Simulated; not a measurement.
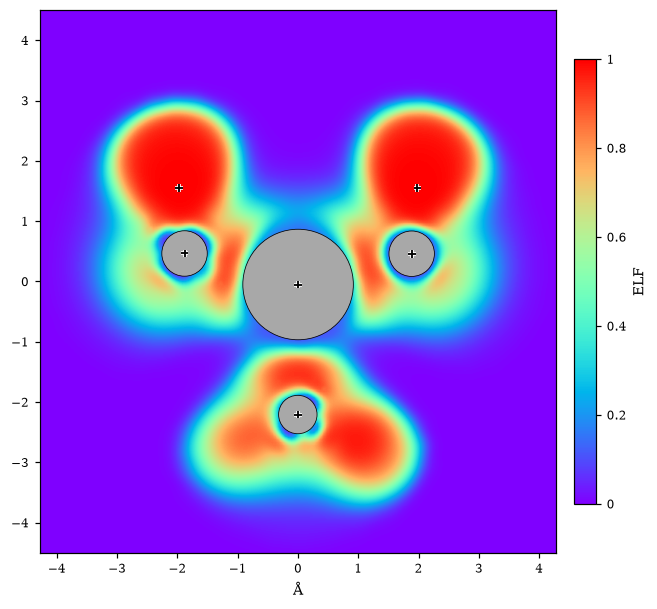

The ELF on a plane through atoms (crosses mark nuclei in the plane; grey discs cover the cores).

All numbers below come from isolated molecule in a Gaussian basis; Kohn-Sham density functional theory, functional PBE0.

Candidates:
A. C$_{2}$H$_{9}$GaN (SMILES [CH3][Ga]([CH3])[NH3+]) (charge +1)
B. FSbSi$_{2}$ (SMILES F[Si][Si]#[Sb])
C. C$_{2}$H$_{6}$Sn$_{2}$

Question: Which system is this?

Answer: Candidate A: C$_{2}$H$_{9}$GaN on the plane of atoms C1, Ga3 and C2, which holds C, Ga, N and H. C–Ga (1.95 Å): the ELF peaks at about 0.90 in the valence shell of C, 0.7 Å from its nucleus, and is about 0.60 at the midpoint. Ga–N (2.16 Å): the ELF peaks at about 0.95 in the valence shell of N, 0.7 Å from its nucleus, and is about 0.40 at the midpoint.

Timing: 3 timed runs behind this (inputs of 4 to 13 atoms) took 6 to 11 s of wall time each, on 2 threads of Intel Xeon at 2.7 GHz. The hosts were shared, so the times are rough. The program was a development build.
